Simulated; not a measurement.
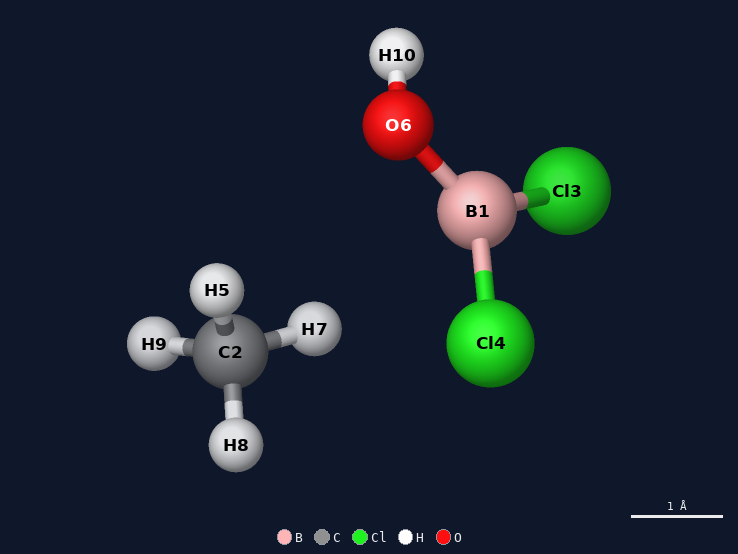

The atoms are numbered. The geometry was computed by an optimisation with PBE0-D4/def2-TZVP. No frequency run is at hand to confirm it as a minimum.

Which atoms are bonded, and how long are the bonds?

| bond | length (Å) |
| --- | --- |
| B1–Cl3 | 1.762 |
| B1–Cl4 | 1.745 |
| B1–O6 | 1.341 |
| C2–H5 | 1.090 |
| C2–H7 | 1.090 |
| C2–H8 | 1.089 |
| C2–H9 | 1.090 |
| O6–H10 | 0.962 |

The PBE0-D4/def2-TZVP run behind this (10 atoms in its input) took 6.9 min of wall time on 4 threads of Intel Xeon at 2.5 GHz. The host was shared with other jobs. The program was a development build.
